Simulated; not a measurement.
**Sn3H: a trial structure relaxed**

Aim: relax Sn3H from this start, AlF3 type (R-3c, No. 167), and see where it ends.

Method: DFT PBE, scalar-relativistic, plane waves, PAW.

**1. The structure to begin with**

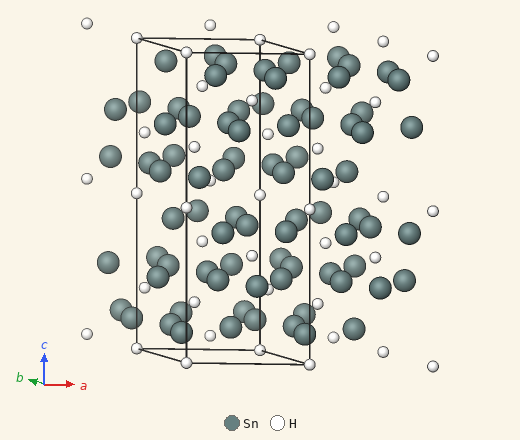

The starting structure, seen slightly off an axis (tin teal, hydrogen white). 2×2×1 cells are drawn. Atoms on the faces are drawn again on the opposite ones. The cell drawn here is the conventional one.

Structure file:

```xyz
8
Lattice="3.1486 1.8179 5.2988 -3.1486 1.8179 5.2988 0.0000 -3.6357 5.2988" Properties=species:S:1:pos:R:3 pbc="T T T"
Sn   -0.4566   -1.8179    6.6235
Sn    1.8026    0.5135    6.6235
Sn   -1.3460    1.3043    6.6235
Sn    0.4566    1.8179    9.2729
Sn   -1.8026   -0.5135    9.2729
Sn    1.3460   -1.3043    9.2729
H     0.0000    0.0000    7.9482
H     0.0000    0.0000    0.0000
```

**2. Probe: one point at the start**

input.yaml

```yaml
crystal:
  lattice:
    - [3.1486475338, 1.8178725011, 5.298808023]
    - [-3.1486475338, 1.8178725011, 5.298808023]
    - [0.0, -3.6357450024, 5.298808023]
  atoms:
    - { symbol: Sn, position: [0.1775, 0.3225, 0.75] }
    - { symbol: Sn, position: [0.75, 0.1775, 0.3225] }
    - { symbol: Sn, position: [0.3225, 0.75, 0.1775] }
    - { symbol: Sn, position: [0.8225, 0.6775, 0.25] }
    - { symbol: Sn, position: [0.25, 0.8225, 0.6775] }
    - { symbol: Sn, position: [0.6775, 0.25, 0.8225] }
    - { symbol: H, position: [0.5, 0.5, 0.5] }
    - { symbol: H, position: [0.0, 0.0, 0.0] }
basis:
  ecutwfc: 420
kpoints:
  mp_grid: { grid: [6, 6, 6] }
hamiltonian:
  xc: pbe
scf:
  occupations: { method: gaussian, width: 0.1 }
  lower_state_search: "off"
output:
  forces: true
  stress: true
  eigenvalues: true
```

On the command line:

```
dft run input.yaml --threads 1 --pin off --max-ram 2560MiB --backend cpu --events-out ev --progress --plain --runs-dir out
```

Standard output, cut to the lines that bear on the results:

```text
[...]
SCF converged after 6 iterations
Free energy (F): -36173.771793 eV
[...]
E sigma→0 (E₀):  -36173.764374 eV
Entropy (-TS):   -0.014838 eV (-1.855 meV/atom)
Fermi energy:    9.520021 eV
[...]
--- Forces (eV/Å), atoms counted from 1 ---
  atom   1  Sn    -0.22096281     0.00000000     0.00000000
  atom   2  Sn     0.11048140    -0.19135941    -0.00000000
  atom   3  Sn     0.11048140     0.19135941     0.00000000
  atom   4  Sn     0.22096281    -0.00000000     0.00000000
  atom   5  Sn    -0.11048140     0.19135941     0.00000000
  atom   6  Sn    -0.11048140    -0.19135941    -0.00000000
  atom   7  H      0.00000000    -0.00000000    -0.00000000
  atom   8  H      0.00000000    -0.00000000     0.00000000
[...]
--- Stress (GPa, compression-positive) ---
        3.686793       0.000000       0.000000
        0.000000       3.686793       0.000000
        0.000000       0.000000       3.175855
  P = ⅓ Tr σ = 3.5165 GPa (35.165 kbar)
--- Band table (eV; the first three rows and the last of 32) ---
[...]
```

Wall time 16 s (1 thread of Arm Neoverse V1, shared host); peak memory 0.54 GiB.

From the probe: pressure 3.5 GPa, largest force 0.22 eV/Å, gap on this mesh none (metal).

(Part 1 of 3 ends here.)
